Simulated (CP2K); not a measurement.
# PM3 run of C2F3Si (SMILES [C]#C[Si](F)(F)F)

What is the vertical ionisation energy of C2F3Si at PM3? 

Program for the calculation: CP2K 2026.2.

7 further runs of the same task are left out: 6 that didn't finish, 1 set aside as unsound or not needed.

### Step 1. The molecule

C2F3Si: 6 atoms, total charge 0, spin state doublet. SMILES: `[C]#C[Si](F)(F)F`. The shape is that of a PBE0-D4/def2-TZVP optimisation.

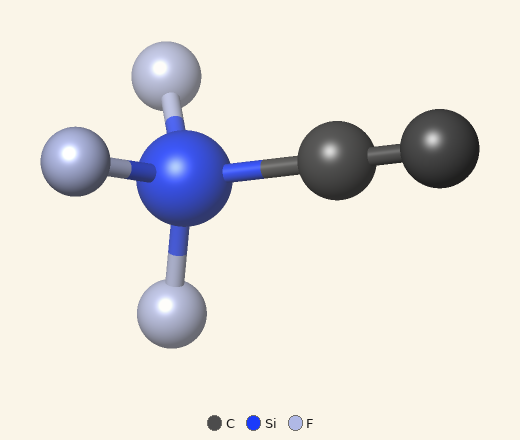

Viewed from a chosen angle; carbon dark grey, silicon blue, fluorine light blue.

### Step 2. The energy at PM3

Input file calc.inp:

```
&GLOBAL
  PROJECT_NAME calc
  RUN_TYPE ENERGY
  PRINT_LEVEL MEDIUM
&END GLOBAL

&FORCE_EVAL
  METHOD QUICKSTEP
  &DFT
    MULTIPLICITY 2
    UKS T
    &QS
      METHOD PM3
      EPS_DEFAULT 1.0E-10
      &SE
        &COULOMB
          CUTOFF [angstrom] 50
          RC_RANGE [angstrom] 0
        &END COULOMB
        &EXCHANGE
          CUTOFF [angstrom] 50
          RC_RANGE [angstrom] 0
        &END EXCHANGE
      &END SE
    &END QS
    &POISSON
      PERIODIC NONE
      POISSON_SOLVER ANALYTIC
    &END POISSON
    &SCF
      SCF_GUESS ATOMIC
      EPS_SCF 1.0E-07
      MAX_SCF 100
      ADDED_MOS 2
      &DIAGONALIZATION
        ALGORITHM STANDARD
      &END DIAGONALIZATION
      &MIXING
        METHOD DIRECT_P_MIXING
        ALPHA 0.4
      &END MIXING
    &END SCF
    &PRINT
      &MOMENTS
        PERIODIC F
        REFERENCE COM
        MAX_MOMENT 1
      &END MOMENTS
      &MO ON
        ENERGIES T
        OCCUPATION_NUMBERS T
        NDIGITS 6
        &EACH
          QS_SCF 0
        &END EACH
        ADD_LAST NUMERIC
      &END MO
      &HIRSHFELD OFF
      &END HIRSHFELD
    &END PRINT
  &END DFT
  &SUBSYS
    &CELL
      ABC 12.5 13.8 12.3
      PERIODIC NONE
    &END CELL
    &COORD
      C     -0.330200    -2.361200     0.703200
      C     -0.165800    -1.214800     0.356500
      Si     0.078600     0.488400    -0.158600
      F     -1.011900     0.906200    -1.204900
      F      1.491100     0.664500    -0.816000
      F     -0.019800     1.452900     1.073600
    &END COORD
    &TOPOLOGY
      &CENTER_COORDINATES
      &END CENTER_COORDINATES
    &END TOPOLOGY
  &END SUBSYS
&END FORCE_EVAL
```

On the command line:

```console
$ OMP_NUM_THREADS=1 cp2k.psmp -i calc.inp -o calc.out
```

Output:

```text
CP2K| version string:                                       CP2K version 2026.2
[...]
 GLOBAL| Method name                                                        CP2K
[...]
 GLOBAL| Run type                                                         ENERGY
[...]
                             - Atoms:                                          6
[...]
                             - Spherical basis functions:                     24
[...]
 Number of electrons:                                                         17
[...]
     1 P_Mix/Diag. 0.40E+00    0.0     0.46526723       -55.2546307668 -5.53E+01
[...]
    49 DIIS/Diag.  0.77E-07    0.0     0.00000009       -59.9240934084 -2.13E-14
  *** SCF run converged in    49 steps ***
  Core-core repulsion energy [eV]:                           2194.72105854673191
  Core Hamiltonian energy [eV]:                             -2813.37125557468789
  Two-electron integral energy [eV]:                        -2023.93462192797460
  Electronic energy [eV]:                                   -3825.33856653867497
  Total energy [eV]:                                        -1630.61750799194351
  Atomic reference energy [eV]:                              1624.77821585132870
  Heat of formation [kcal/mol]:                              -134.65728638194881
[...]
 SE_DIPOLE| Moment [Debye]         -0.21827145      -1.37724954       0.39949279
 SE_DIPOLE| Derivative [a.u.]       0.00000000       0.00000000       0.00000000
 ENERGY| Total FORCE_EVAL ( QS ) energy [hartree]            -59.924093408393979
[...]
```

It took 0.28 s on 1 thread of Arm Neoverse V2, shared host.

### Step 3. The singlet cation at the same level

Input file run.inp:

```
&global
  project_name run
  run_type ENERGY
  print_level MEDIUM
&end

&force_eval
  method QS
  &dft
    charge 1
    &qs
      method PM3
      eps_default 1.0E-10
      &se
        &coulomb
          cutoff [angstrom] 50
          rc_range [angstrom] 0
        &end
        &exchange
          cutoff [angstrom] 50
          rc_range [angstrom] 0
        &end
      &end
    &end
    &poisson
      periodic NONE
      poisson_solver ANALYTIC
    &end
    &scf
      scf_guess ATOMIC
      eps_scf 1.0E-07
      max_scf 40
      &ot
        minimizer CG
        preconditioner FULL_SINGLE_INVERSE
      &end
      &outer_scf
        eps_scf 1.0E-07
        max_scf 10
      &end
    &end
    &print
      &moments
        periodic F
        reference COM
        max_moment 1
      &end
      &mo_cubes
        nlumo 3
        nhomo -1
        write_cube F
      &end
      &hirshfeld OFF
      &end
    &end
  &end
  &subsys
    &cell
      abc 12.5 13.8 12.3
      periodic NONE
    &end
    &coord
      C     -0.330200    -2.361200     0.703200
      C     -0.165800    -1.214800     0.356500
      Si     0.078600     0.488400    -0.158600
      F     -1.011900     0.906200    -1.204900
      F      1.491100     0.664500    -0.816000
      F     -0.019800     1.452900     1.073600
    &end
    &topology
      &center_coordinates
      &end
    &end
  &end
&end
```

On the command line:

```console
$ OMP_NUM_THREADS=1 cp2k.psmp run.inp > run.out
```

Output:

```text
CP2K| version string:                                       CP2K version 2026.2
[...]
 GLOBAL| Method name                                                        CP2K
[...]
 GLOBAL| Run type                                                         ENERGY
[...]
                             - Atoms:                                          6
[...]
                             - Spherical basis functions:                     24
[...]
 Number of electrons:                                                         32
[...]
     1 OT CG       0.80E-01    0.0     0.34779416       -54.4432432945 -5.44E+01
[...]
    34 OT CG       0.29E+00    0.0     0.00000006       -59.4808887175 -7.53E-13
  *** SCF run converged in    34 steps ***
  Core-core repulsion energy [eV]:                           2194.72105854673191
  Core Hamiltonian energy [eV]:                             -2771.68063541013225
  Two-electron integral energy [eV]:                        -2083.19543631593297
  Electronic energy [eV]:                                   -3813.27835356809874
  Total energy [eV]:                                        -1618.55729502136683
  Atomic reference energy [eV]:                              1624.77821585132870
  Heat of formation [kcal/mol]:                               143.45785372393246
[...]
 SE_DIPOLE| Moment [Debye]          1.30300172       9.08000587      -2.74661790
 SE_DIPOLE| Derivative [a.u.]       0.00000000       0.00000000       0.00000000
 *** WARNING in qs_scf_post_se.F:140 :: Printing of MO cube files not ***
 *** implemented for Semi-Empirical method.                           ***
 ENERGY| Total FORCE_EVAL ( QS ) energy [hartree]            -59.480888717513444
[...]
```

Wall time 0.74 s (1 thread of Arm Neoverse V2, shared host).

### Step 4. What came out

At PM3:

```
                                          quantity            value
                      doublet C2F3Si: total energy     -59.92409 Eh
                     doublet C2F3Si: dipole moment           1.45 D
doublet C2F3Si: HOMO energy (highest over α and β)        -10.67 eV
 doublet C2F3Si: LUMO energy (lowest over α and β)         -3.62 eV
                 doublet C2F3Si: heat of formation  -134.7 kcal/mol
                      singlet cation: total energy     -59.48089 Eh
                 singlet cation: heat of formation   143.5 kcal/mol
vertical ionisation energy (to the singlet cation)        12.060 eV
```

What this shows: Removing an electron at fixed nuclei costs 12.06 eV (278 kcal/mol). Only the singlet of the ionised species was computed; a triplet could lie lower.
